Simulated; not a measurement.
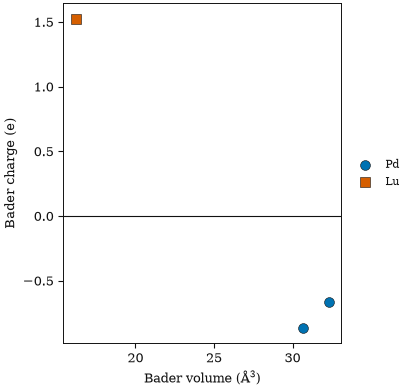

Describe the figure.

Bader charges of the atoms (positive: electrons lost), against the volumes of their basins. System: LuPd$_{2}$ (defect cell), 3 atoms in the cell. Computed with an electronic-structure code: DFT with PBE, PAW plane waves, no spin polarisation, 3×5×5 k mesh, 420 eV cutoff, Fermi-Dirac smearing of 0.1 eV.

The Bader charges are Lu +1.52 e and Pd from −0.86 to −0.66 e. Electrons move from Lu to Pd, 1.5 e a cell. Pd has the largest basins, 31.5 Å³ on average, and Lu the smallest, 16.2 Å³.

The atoms aren't at rest in this cell (largest force 1.2 eV/Å), so the relaxed material can differ. Spin-orbit coupling is left out, which matters for Lu.

The run behind this (3 atoms in its input) took 34 s of wall time on 2 threads (processor not recorded). The program was a development build.
